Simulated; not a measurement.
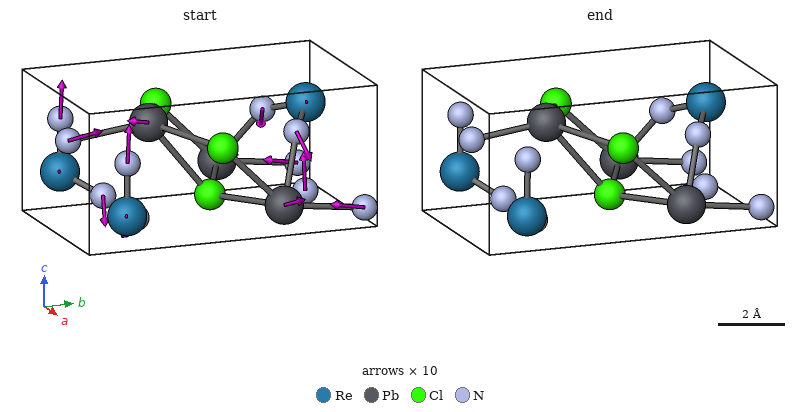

The structure of crystalline RePbN4Cl (a generated structure, set up in Pmn2_1) before (left) and after (right) a relaxation, at one scale. The purple arrows give the displacements, magnified 10 times.

The picture is a ball-and-stick view of the cell of the calculation, seen slightly off an axis.

The start is a swapped structure.

Computed with DFT, PAW plane waves, r2SCAN.

Input
```yaml
crystal:
  lattice:
    - [5.6822133, 0.0, 0.0]
    - [0.0, 9.44257796, 0.0]
    - [0.0, 0.0, 4.46734018]
  atoms:
    - { symbol: Re, position: [0.0, 0.13176, 0.24821] }
    - { symbol: Re, position: [0.5, 0.86824, 0.74821] }
    - { symbol: Pb, position: [0.5, 0.32266, 0.7156] }
    - { symbol: Pb, position: [0.0, 0.67734, 0.2156] }
    - { symbol: Cl, position: [0.5, 0.5359, 0.1625] }
    - { symbol: Cl, position: [0.0, 0.4641, 0.6625] }
    - { symbol: "N", position: [0.0, 0.9567, 0.143] }
    - { symbol: "N", position: [0.5, 0.0433, 0.643] }
    - { symbol: "N", position: [0.2526, 0.2225, 0.139] }
    - { symbol: "N", position: [0.2474, 0.7775, 0.639] }
    - { symbol: "N", position: [0.7474, 0.2225, 0.139] }
    - { symbol: "N", position: [0.7526, 0.7775, 0.639] }
    - { symbol: "N", position: [0.0, 0.133, 0.622] }
    - { symbol: "N", position: [0.5, 0.867, 0.122] }
  symmetry: { tolerance: 0.0003 }
kpoints:
  mp_grid: { grid: [4, 3, 5], shift: [0, 0, 0] }
magnetization:
  spin_polarized: false
scf:
  occupations: { method: cold, width: 0.027 }
  lower_state_search: "off"
hamiltonian:
  pseudopotentials: { kind: paw }
  xc: r2scan
basis:
  ecutwfc: 500
  fft_grid_basis: typed
relax:
  max_steps: 80
  f_tol: 0.03
output:
  forces: true
  stress: true
  eigenvalues: true
  populations: true
  elf: true
  write_potential: true
  volumetric_format: npy
  dos:
    e_range: [-12, 8]
    de: 0.05
    projected: { site_lists: { Cl: [Cl], "N": ["N"], Pb: [Pb], Re: [Re] } }
  write_density: true
  bader: false
checkpoint:
  read: saved_state
```

Launched with:
```bash
dft run input.yaml --threads 2 --pin off --max-ram 3584MiB --backend cpu --events-out ev --progress --plain --runs-dir out
```

### Describe what moved and what it gained.

The largest moves, 0.13 Å, are those of N13 and N14. N13 goes along +c. Largest moves by element: N 0.13 Å, Pb 0.07 Å, Re 0.01 Å, Cl 0.01 Å. The cell stays as it was. Among the contacts that change: Pb3–N8 2.658 → 2.471 Å, Pb3–N11 2.539 → 2.411 Å, Re1–N13 1.670 → 1.795 Å, Re1–N7 1.719 → 1.815 Å. The space group stays Pmn2_1 (No. 31). The energy falls by 2.026 eV per cell of the calculation in 5 geometry steps. The largest force component goes from 6.7 to 0.021 eV/Å.

The run behind this (14 atoms in its input) took 4.8 min on 2 threads of Arm Neoverse V2. The host was shared with other jobs. The program was a development build.
